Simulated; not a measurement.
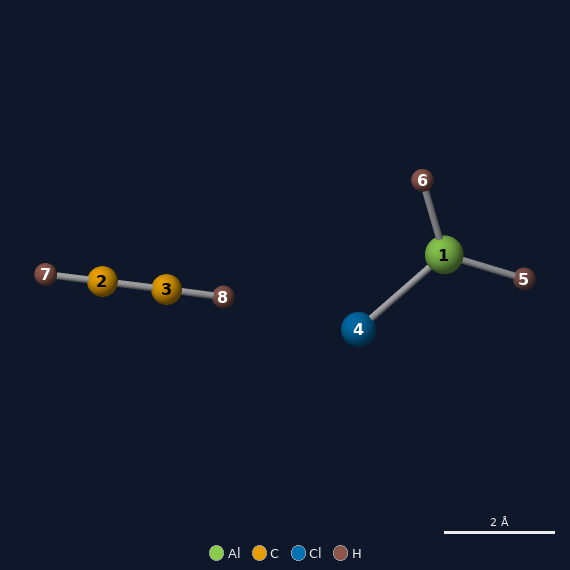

Atoms carry their numbers in the input. The geometry was computed by an optimisation with PBE-D4/def2-SVP. No frequency run is at hand to confirm it as a minimum.

What are the angles Cl4–Al1–H5, Cl4–Al1–H6, H5–Al1–H6, C3–C2–H7, C2–C3–H8?

```
     angle  degrees
Cl4–Al1–H5    116.4
Cl4–Al1–H6    117.5
 H5–Al1–H6    126.1
  C3–C2–H7    179.9
  C2–C3–H8    179.6
```

Timing: the calculation behind this (8 atoms in its input) took 65 s on 2 threads of Arm Neoverse V1. The host was shared with other jobs. The program was a development build.
